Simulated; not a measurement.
## CH6Sn: molecular dynamics (part 1 of 3)

The run: molecular dynamics of CH6Sn. Method and program: RKS PBE0/def2-SVP.

It belongs to a series of runs on one base structure; here: dynamics from the highest image of the converged band.

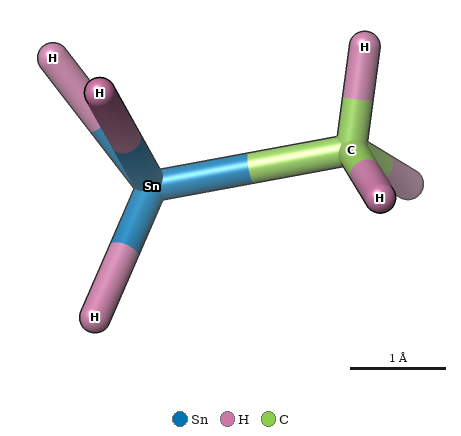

Fig. 1: The input geometry (stick view, seen at a tilt). Sticks mark near contacts.

Results in brief:

| quantity | value |
| --- | --- |
| outcome | finished |
| mean temperature over the second half | 1290 K |
| trajectory | 200 steps, 100 fs |
| ensemble | nve |
| temperature in the input | 300.0 K |
| time step | 0.5 fs |
| potential energy (last step) | −6961.9561 eV |
| mean-field energy (last step) | −6961.9561 eV |
| largest force (length of the vector) (last step) | 1.789 eV/Å |
| hardware | 1 thread of Arm Neoverse V1, 24 GiB of memory available, shared host |
| wall time | 8.5 min |
| peak memory | 0.13 GiB |

So short a trajectory is not equilibrated.

Input:
```yaml
crystal:
  periodic: [false, false, false]
  atoms:
    - { symbol: Sn, position_ang: [-0.43888, -0.148094, 0.351689] }
    - { symbol: H, position_ang: [0.857036, 0.016335, 1.49845] }
    - { symbol: H, position_ang: [1.425089, 0.279109, 0.30005] }
    - { symbol: C, position_ang: [-0.96571, 1.706314, -0.644537] }
    - { symbol: H, position_ang: [-2.058524, 1.809863, -0.648157] }
    - { symbol: H, position_ang: [-0.526066, 2.543571, -0.086131] }
    - { symbol: H, position_ang: [-0.585858, 1.706385, -1.6736] }
    - { symbol: H, position_ang: [-0.042587, -1.407983, -0.748064] }
basis:
  gaussian: { orbitals: def2-SVP }
hamiltonian:
  xc: pbe0
md:
  timestep: 0.5
  n_steps: 200
  ensemble: nve
  temperature: 300.0
  initial_velocities: maxwell_boltzmann
  seed: 3918
```

Command:
```bash
dft run input.yaml --threads 1 --pin off --max-ram 2048MiB --backend cpu --events-out ev --progress --plain --runs-dir out
```

Output:
```
Engine: dft, aarch64-unknown-linux-gnu
Functional definition: PBE0
  parameter a = 0.25
  parameter kappa = 0.804
  parameter beta = 0.06672455060314922
  exchange = (1 - a)*pbe_x(kappa = kappa, mu = beta*pi^2/3) + a*exact_x
  correlation = pbe_c(beta = beta)
863 factors; integrals over basis functions are off by at most 4.2e-4 eV
mean field evaluation 1: about -6956.8512 eV, gradient 4.1e1 eV
mean field evaluation 2: about -6953.1635 eV, gradient 5.1e1 eV
mean field evaluation 4: about -6961.0825 eV, gradient 2.4e0 eV
mean field evaluation 8: about -6961.1225 eV, gradient 2.2e-2 eV
mean field -6961.12251939 eV, -255.8165341693 hartree, gradient 4.4e-5 eV, S^2 0.000000; 0 other end points of the search recorded, 0 dependent functions left out
the calculation of the forces begins
reference -6961.12254707 eV, -255.8165351864 hartree; 17, 17 occupied and 53, 53 virtual orbitals, 863 factors
md step     0: t =     0.00 fs  T =   300.0 K  F+E_penalty+E_count = -6961.12251939 eV  E_kin = 0.232668 eV  conserved = -6960.88985139 eV  (24 SCF iters)
these checks for a lower state are left out or cut short: starts, cluster_reference, orbital_swaps, neighbouring_geometries, increment
863 factors; integrals over basis functions are off by at most 4.1e-4 eV
mean field evaluation 16: about -6961.1057 eV, gradient 1.9e-3 eV
mean field -6961.11967809 eV, -255.8164297535 hartree, gradient 1.4e-5 eV, S^2 0.000000; 0 other end points of the search recorded, 0 dependent functions left out
the calculation of the forces begins
reference -6961.11970580 eV, -255.8164307716 hartree; 17, 17 occupied and 53, 53 virtual orbitals, 863 factors
md step     1: t =     0.50 fs  T =   296.4 K  F+E_penalty+E_count = -6961.11967809 eV  E_kin = 0.229852 eV  conserved = -6960.88982598 eV  (28 SCF iters)
[... from here on the SCF iterations and repeated set-up lines of each step are left out, up to the last step ...]
md step     2: t =     1.00 fs  T =   286.1 K  F+E_penalty+E_count = -6961.11161563 eV  E_kin = 0.221856 eV  conserved = -6960.88975999 eV  (28 SCF iters)
md step     3: t =     1.50 fs  T =   270.4 K  F+E_penalty+E_count = -6961.09936524 eV  E_kin = 0.209695 eV  conserved = -6960.88967067 eV  (28 SCF iters)
md step     4: t =     2.00 fs  T =   251.1 K  F+E_penalty+E_count = -6961.08433431 eV  E_kin = 0.194755 eV  conserved = -6960.88957934 eV  (29 SCF iters)
md step     5: t =     2.50 fs  T =   230.1 K  F+E_penalty+E_count = -6961.06797283 eV  E_kin = 0.178469 eV  conserved = -6960.88950370 eV  (29 SCF iters)
md step     6: t =     3.00 fs  T =   208.9 K  F+E_penalty+E_count = -6961.05149702 eV  E_kin = 0.162045 eV  conserved = -6960.88945160 eV  (29 SCF iters)
md step     7: t =     3.50 fs  T =   188.7 K  F+E_penalty+E_count = -6961.03576435 eV  E_kin = 0.146345 eV  conserved = -6960.88941917 eV  (29 SCF iters)
md step     8: t =     4.00 fs  T =   170.1 K  F+E_penalty+E_count = -6961.02132667 eV  E_kin = 0.131932 eV  conserved = -6960.88939453 eV  (24 SCF iters)
md step     9: t =     4.50 fs  T =   153.8 K  F+E_penalty+E_count = -6961.00860939 eV  E_kin = 0.119245 eV  conserved = -6960.88936398 eV  (24 SCF iters)
md step    10: t =     5.00 fs  T =   140.3 K  F+E_penalty+E_count = -6960.99812083 eV  E_kin = 0.108803 eV  conserved = -6960.88931830 eV  (24 SCF iters)
md step    11: t =     5.50 fs  T =   130.7 K  F+E_penalty+E_count = -6960.99059892 eV  E_kin = 0.101344 eV  conserved = -6960.88925533 eV  (24 SCF iters)
md step    12: t =     6.00 fs  T =   126.2 K  F+E_penalty+E_count = -6960.98704661 eV  E_kin = 0.097866 eV  conserved = -6960.88918020 eV  (24 SCF iters)
md step    13: t =     6.50 fs  T =   128.4 K  F+E_penalty+E_count = -6960.98865494 eV  E_kin = 0.099552 eV  conserved = -6960.88910253 eV  (24 SCF iters)
md step    14: t =     7.00 fs  T =   138.8 K  F+E_penalty+E_count = -6960.99665417 eV  E_kin = 0.107621 eV  conserved = -6960.88903272 eV  (24 SCF iters)
md step    15: t =     7.50 fs  T =   158.8 K  F+E_penalty+E_count = -6961.01215359 eV  E_kin = 0.123176 eV  conserved = -6960.88897791 eV  (29 SCF iters)
md step    16: t =     8.00 fs  T =   189.7 K  F+E_penalty+E_count = -6961.03603333 eV  E_kin = 0.147094 eV  conserved = -6960.88893947 eV  (29 SCF iters)
md step    17: t =     8.50 fs  T =   232.1 K  F+E_penalty+E_count = -6961.06893203 eV  E_kin = 0.180019 eV  conserved = -6960.88891289 eV  (29 SCF iters)
md step    18: t =     9.00 fs  T =   286.8 K  F+E_penalty+E_count = -6961.11133049 eV  E_kin = 0.222438 eV  conserved = -6960.88889276 eV  (25 SCF iters)
md step    19: t =     9.50 fs  T =   354.3 K  F+E_penalty+E_count = -6961.16365855 eV  E_kin = 0.274774 eV  conserved = -6960.88888487 eV  (28 SCF iters)
md step    20: t =    10.00 fs  T =   434.9 K  F+E_penalty+E_count = -6961.22625225 eV  E_kin = 0.337326 eV  conserved = -6960.88892602 eV  (27 SCF iters)
md step    21: t =    10.50 fs  T =   528.3 K  F+E_penalty+E_count = -6961.29887205 eV  E_kin = 0.409759 eV  conserved = -6960.88911258 eV  (27 SCF iters)
md step    22: t =    11.00 fs  T =   631.5 K  F+E_penalty+E_count = -6961.37939372 eV  E_kin = 0.489768 eV  conserved = -6960.88962598 eV  (27 SCF iters)
md step    23: t =    11.50 fs  T =   735.8 K  F+E_penalty+E_count = -6961.46139084 eV  E_kin = 0.570685 eV  conserved = -6960.89070608 eV  (27 SCF iters)
md step    24: t =    12.00 fs  T =   823.6 K  F+E_penalty+E_count = -6961.53121190 eV  E_kin = 0.638764 eV  conserved = -6960.89244827 eV  (26 SCF iters)
md step    25: t =    12.50 fs  T =   868.5 K  F+E_penalty+E_count = -6961.56785564 eV  E_kin = 0.673605 eV  conserved = -6960.89425032 eV  (27 SCF iters)
md step    26: t =    13.00 fs  T =   850.1 K  F+E_penalty+E_count = -6961.55350669 eV  E_kin = 0.659290 eV  conserved = -6960.89421690 eV  (27 SCF iters)
md step    27: t =    13.50 fs  T =   786.9 K  F+E_penalty+E_count = -6961.50075035 eV  E_kin = 0.610316 eV  conserved = -6960.89043474 eV  (27 SCF iters)
md step    28: t =    14.00 fs  T =   757.9 K  F+E_penalty+E_count = -6961.47340471 eV  E_kin = 0.587806 eV  conserved = -6960.88559895 eV  (27 SCF iters)
md step    29: t =    14.50 fs  T =   844.9 K  F+E_penalty+E_count = -6961.54164517 eV  E_kin = 0.655271 eV  conserved = -6960.88637389 eV  (27 SCF iters)
md step    30: t =    15.00 fs  T =  1033.3 K  F+E_penalty+E_count = -6961.69354502 eV  E_kin = 0.801411 eV  conserved = -6960.89213384 eV  (25 SCF iters)
md step    31: t =    15.50 fs  T =  1222.1 K  F+E_penalty+E_count = -6961.84381705 eV  E_kin = 0.947802 eV  conserved = -6960.89601458 eV  (27 SCF iters)
md step    32: t =    16.00 fs  T =  1329.6 K  F+E_penalty+E_count = -6961.92705614 eV  E_kin = 1.031200 eV  conserved = -6960.89585600 eV  (28 SCF iters)
md step    33: t =    16.50 fs  T =  1343.9 K  F+E_penalty+E_count = -6961.93599093 eV  E_kin = 1.042279 eV  conserved = -6960.89371156 eV  (28 SCF iters)
md step    34: t =    17.00 fs  T =  1296.8 K  F+E_penalty+E_count = -6961.89720233 eV  E_kin = 1.005755 eV  conserved = -6960.89144746 eV  (28 SCF iters)
md step    35: t =    17.50 fs  T =  1229.2 K  F+E_penalty+E_count = -6961.84303856 eV  E_kin = 0.953307 eV  conserved = -6960.88973202 eV  (28 SCF iters)
md step    36: t =    18.00 fs  T =  1174.6 K  F+E_penalty+E_count = -6961.79953873 eV  E_kin = 0.910938 eV  conserved = -6960.88860082 eV  (27 SCF iters)
md step    37: t =    18.50 fs  T =  1155.9 K  F+E_penalty+E_count = -6961.78443252 eV  E_kin = 0.896479 eV  conserved = -6960.88795373 eV  (25 SCF iters)
md step    38: t =    19.00 fs  T =  1186.4 K  F+E_penalty+E_count = -6961.80793105 eV  E_kin = 0.920160 eV  conserved = -6960.88777155 eV  (27 SCF iters)
md step    39: t =    19.50 fs  T =  1269.5 K  F+E_penalty+E_count = -6961.87273459 eV  E_kin = 0.984536 eV  conserved = -6960.88819832 eV  (27 SCF iters)
md step    40: t =    20.00 fs  T =  1395.5 K  F+E_penalty+E_count = -6961.97187273 eV  E_kin = 1.082311 eV  conserved = -6960.88956162 eV  (27 SCF iters)
md step    41: t =    20.50 fs  T =  1537.0 K  F+E_penalty+E_count = -6962.08424601 eV  E_kin = 1.192000 eV  conserved = -6960.89224632 eV  (27 SCF iters)
md step    42: t =    21.00 fs  T =  1643.1 K  F+E_penalty+E_count = -6962.17040069 eV  E_kin = 1.274296 eV  conserved = -6960.89610518 eV  (26 SCF iters)
md step    43: t =    21.50 fs  T =  1649.5 K  F+E_penalty+E_count = -6962.17831374 eV  E_kin = 1.279286 eV  conserved = -6960.89902820 eV  (26 SCF iters)
md step    44: t =    22.00 fs  T =  1525.5 K  F+E_penalty+E_count = -6962.07923456 eV  E_kin = 1.183127 eV  conserved = -6960.89610744 eV  (26 SCF iters)
md step    45: t =    22.50 fs  T =  1352.3 K  F+E_penalty+E_count = -6961.93498367 eV  E_kin = 1.048792 eV  conserved = -6960.88619122 eV  (27 SCF iters)
md step    46: t =    23.00 fs  T =  1304.6 K  F+E_penalty+E_count = -6961.89393452 eV  E_kin = 1.011805 eV  conserved = -6960.88212952 eV  (27 SCF iters)
md step    47: t =    23.50 fs  T =  1445.1 K  F+E_penalty+E_count = -6962.01172764 eV  E_kin = 1.120780 eV  conserved = -6960.89094743 eV  (27 SCF iters)
md step    48: t =    24.00 fs  T =  1631.7 K  F+E_penalty+E_count = -6962.16417151 eV  E_kin = 1.265482 eV  conserved = -6960.89868905 eV  (27 SCF iters)
md step    49: t =    24.50 fs  T =  1711.7 K  F+E_penalty+E_count = -6962.22604235 eV  E_kin = 1.327536 eV  conserved = -6960.89850619 eV  (27 SCF iters)
md step    50: t =    25.00 fs  T =  1659.9 K  F+E_penalty+E_count = -6962.18207499 eV  E_kin = 1.287384 eV  conserved = -6960.89469056 eV  (27 SCF iters)
md step    51: t =    25.50 fs  T =  1532.9 K  F+E_penalty+E_count = -6962.07995919 eV  E_kin = 1.188881 eV  conserved = -6960.89107833 eV  (27 SCF iters)
md step    52: t =    26.00 fs  T =  1396.9 K  F+E_penalty+E_count = -6961.97214411 eV  E_kin = 1.083412 eV  conserved = -6960.88873161 eV  (27 SCF iters)
md step    53: t =    26.50 fs  T =  1299.1 K  F+E_penalty+E_count = -6961.89505103 eV  E_kin = 1.007532 eV  conserved = -6960.88751906 eV  (26 SCF iters)
md step    54: t =    27.00 fs  T =  1264.9 K  F+E_penalty+E_count = -6961.86819870 eV  E_kin = 0.981014 eV  conserved = -6960.88718478 eV  (27 SCF iters)
md step    55: t =    27.50 fs  T =  1301.3 K  F+E_penalty+E_count = -6961.89696419 eV  E_kin = 1.009264 eV  conserved = -6960.88770050 eV  (27 SCF iters)
md step    56: t =    28.00 fs  T =  1397.1 K  F+E_penalty+E_count = -6961.97282043 eV  E_kin = 1.083509 eV  conserved = -6960.88931101 eV  (24 SCF iters)
md step    57: t =    28.50 fs  T =  1518.6 K  F+E_penalty+E_count = -6962.07015397 eV  E_kin = 1.177778 eV  conserved = -6960.89237557 eV  (27 SCF iters)
md step    58: t =    29.00 fs  T =  1606.7 K  F+E_penalty+E_count = -6962.14274146 eV  E_kin = 1.246065 eV  conserved = -6960.89667695 eV  (27 SCF iters)
md step    59: t =    29.50 fs  T =  1588.0 K  F+E_penalty+E_count = -6962.13134900 eV  E_kin = 1.231593 eV  conserved = -6960.89975614 eV  (26 SCF iters)
md step    60: t =    30.00 fs  T =  1430.7 K  F+E_penalty+E_count = -6962.00561572 eV  E_kin = 1.109560 eV  conserved = -6960.89605551 eV  (26 SCF iters)
md step    61: t =    30.50 fs  T =  1230.6 K  F+E_penalty+E_count = -6961.83941326 eV  E_kin = 0.954378 eV  conserved = -6960.88503504 eV  (27 SCF iters)
md step    62: t =    31.00 fs  T =  1177.3 K  F+E_penalty+E_count = -6961.79498421 eV  E_kin = 0.913043 eV  conserved = -6960.88194143 eV  (27 SCF iters)
md step    63: t =    31.50 fs  T =  1317.9 K  F+E_penalty+E_count = -6961.91436483 eV  E_kin = 1.022101 eV  conserved = -6960.89226376 eV  (28 SCF iters)
md step    64: t =    32.00 fs  T =  1485.8 K  F+E_penalty+E_count = -6962.05189542 eV  E_kin = 1.152318 eV  conserved = -6960.89957734 eV  (28 SCF iters)
md step    65: t =    32.50 fs  T =  1530.9 K  F+E_penalty+E_count = -6962.08569234 eV  E_kin = 1.187331 eV  conserved = -6960.89836165 eV  (27 SCF iters)
md step    66: t =    33.00 fs  T =  1445.5 K  F+E_penalty+E_count = -6962.01503820 eV  E_kin = 1.121059 eV  conserved = -6960.89397937 eV  (28 SCF iters)
md step    67: t =    33.50 fs  T =  1298.1 K  F+E_penalty+E_count = -6961.89697090 eV  E_kin = 1.006735 eV  conserved = -6960.89023560 eV  (28 SCF iters)
md step    68: t =    34.00 fs  T =  1158.8 K  F+E_penalty+E_count = -6961.78671437 eV  E_kin = 0.898726 eV  conserved = -6960.88798808 eV  (28 SCF iters)
md step    69: t =    34.50 fs  T =  1073.4 K  F+E_penalty+E_count = -6961.71952612 eV  E_kin = 0.832522 eV  conserved = -6960.88700447 eV  (28 SCF iters)
md step    70: t =    35.00 fs  T =  1063.0 K  F+E_penalty+E_count = -6961.71142943 eV  E_kin = 0.824427 eV  conserved = -6960.88700287 eV  (28 SCF iters)
md step    71: t =    35.50 fs  T =  1127.6 K  F+E_penalty+E_count = -6961.76250286 eV  E_kin = 0.874540 eV  conserved = -6960.88796236 eV  (28 SCF iters)
md step    72: t =    36.00 fs  T =  1246.9 K  F+E_penalty+E_count = -6961.85716445 eV  E_kin = 0.967026 eV  conserved = -6960.89013871 eV  (28 SCF iters)
md step    73: t =    36.50 fs  T =  1376.3 K  F+E_penalty+E_count = -6961.96119152 eV  E_kin = 1.067398 eV  conserved = -6960.89379372 eV  (28 SCF iters)
md step    74: t =    37.00 fs  T =  1446.9 K  F+E_penalty+E_count = -6962.02040018 eV  E_kin = 1.122189 eV  conserved = -6960.89821120 eV  (25 SCF iters)
md step    75: t =    37.50 fs  T =  1388.4 K  F+E_penalty+E_count = -6961.97661766 eV  E_kin = 1.076821 eV  conserved = -6960.89979711 eV  (28 SCF iters)
md step    76: t =    38.00 fs  T =  1201.6 K  F+E_penalty+E_count = -6961.82481170 eV  E_kin = 0.931877 eV  conserved = -6960.89293471 eV  (28 SCF iters)
md step    77: t =    38.50 fs  T =  1030.8 K  F+E_penalty+E_count = -6961.68152124 eV  E_kin = 0.799444 eV  conserved = -6960.88207684 eV  (28 SCF iters)
md step    78: t =    39.00 fs  T =  1052.6 K  F+E_penalty+E_count = -6961.70056192 eV  E_kin = 0.816322 eV  conserved = -6960.88424030 eV  (28 SCF iters)
md step    79: t =    39.50 fs  T =  1233.9 K  F+E_penalty+E_count = -6961.85257384 eV  E_kin = 0.956997 eV  conserved = -6960.89557638 eV  (28 SCF iters)
md step    80: t =    40.00 fs  T =  1382.7 K  F+E_penalty+E_count = -6961.97228382 eV  E_kin = 1.072349 eV  conserved = -6960.89993438 eV  (29 SCF iters)
md step    81: t =    40.50 fs  T =  1392.0 K  F+E_penalty+E_count = -6961.97661242 eV  E_kin = 1.079554 eV  conserved = -6960.89705821 eV  (28 SCF iters)
md step    82: t =    41.00 fs  T =  1289.1 K  F+E_penalty+E_count = -6961.89240476 eV  E_kin = 0.999741 eV  conserved = -6960.89266342 eV  (29 SCF iters)
md step    83: t =    41.50 fs  T =  1148.5 K  F+E_penalty+E_count = -6961.78012646 eV  E_kin = 0.890706 eV  conserved = -6960.88942021 eV  (29 SCF iters)
md step    84: t =    42.00 fs  T =  1033.1 K  F+E_penalty+E_count = -6961.68885571 eV  E_kin = 0.801232 eV  conserved = -6960.88762365 eV  (27 SCF iters)
md step    85: t =    42.50 fs  T =   980.3 K  F+E_penalty+E_count = -6961.64725650 eV  E_kin = 0.760309 eV  conserved = -6960.88694737 eV  (27 SCF iters)
md step    86: t =    43.00 fs  T =  1004.7 K  F+E_penalty+E_count = -6961.66643711 eV  E_kin = 0.779243 eV  conserved = -6960.88719456 eV  (24 SCF iters)
md step    87: t =    43.50 fs  T =  1100.9 K  F+E_penalty+E_count = -6961.74232556 eV  E_kin = 0.853852 eV  conserved = -6960.88847313 eV  (28 SCF iters)
md step    88: t =    44.00 fs  T =  1241.9 K  F+E_penalty+E_count = -6961.85425563 eV  E_kin = 0.963129 eV  conserved = -6960.89112630 eV  (28 SCF iters)
md step    89: t =    44.50 fs  T =  1374.4 K  F+E_penalty+E_count = -6961.96115452 eV  E_kin = 1.065898 eV  conserved = -6960.89525666 eV  (28 SCF iters)
md step    90: t =    45.00 fs  T =  1423.7 K  F+E_penalty+E_count = -6962.00354106 eV  E_kin = 1.104194 eV  conserved = -6960.89934658 eV  (27 SCF iters)
md step    91: t =    45.50 fs  T =  1332.5 K  F+E_penalty+E_count = -6961.93198191 eV  E_kin = 1.033471 eV  conserved = -6960.89851123 eV  (28 SCF iters)
md step    92: t =    46.00 fs  T =  1147.7 K  F+E_penalty+E_count = -6961.77888623 eV  E_kin = 0.890133 eV  conserved = -6960.88875333 eV  (26 SCF iters)
md step    93: t =    46.50 fs  T =  1049.9 K  F+E_penalty+E_count = -6961.69526054 eV  E_kin = 0.814240 eV  conserved = -6960.88102060 eV  (28 SCF iters)
md step    94: t =    47.00 fs  T =  1158.9 K  F+E_penalty+E_count = -6961.78737171 eV  E_kin = 0.898790 eV  conserved = -6960.88858160 eV  (28 SCF iters)
md step    95: t =    47.50 fs  T =  1357.3 K  F+E_penalty+E_count = -6961.95121853 eV  E_kin = 1.052685 eV  conserved = -6960.89853371 eV  (28 SCF iters)
md step    96: t =    48.00 fs  T =  1461.9 K  F+E_penalty+E_count = -6962.03335998 eV  E_kin = 1.133808 eV  conserved = -6960.89955230 eV  (28 SCF iters)
md step    97: t =    48.50 fs  T =  1422.4 K  F+E_penalty+E_count = -6961.99862135 eV  E_kin = 1.103152 eV  conserved = -6960.89546975 eV  (28 SCF iters)
md step    98: t =    49.00 fs  T =  1295.6 K  F+E_penalty+E_count = -6961.89609076 eV  E_kin = 1.004841 eV  conserved = -6960.89124934 eV  (28 SCF iters)
md step    99: t =    49.50 fs  T =  1157.9 K  F+E_penalty+E_count = -6961.78649444 eV  E_kin = 0.898006 eV  conserved = -6960.88848823 eV  (28 SCF iters)
md step   100: t =    50.00 fs  T =  1064.3 K  F+E_penalty+E_count = -6961.71253109 eV  E_kin = 0.825405 eV  conserved = -6960.88712598 eV  (28 SCF iters)
md step   101: t =    50.50 fs  T =  1043.5 K  F+E_penalty+E_count = -6961.69617123 eV  E_kin = 0.809334 eV  conserved = -6960.88683704 eV  (24 SCF iters)
md step   102: t =    51.00 fs  T =  1102.0 K  F+E_penalty+E_count = -6961.74216324 eV  E_kin = 0.854651 eV  conserved = -6960.88751244 eV  (24 SCF iters)
md step   103: t =    51.50 fs  T =  1225.0 K  F+E_penalty+E_count = -6961.83942667 eV  E_kin = 0.950090 eV  conserved = -6960.88933696 eV  (28 SCF iters)
md step   104: t =    52.00 fs  T =  1374.8 K  F+E_penalty+E_count = -6961.95884583 eV  E_kin = 1.066224 eV  conserved = -6960.89262170 eV  (28 SCF iters)
```
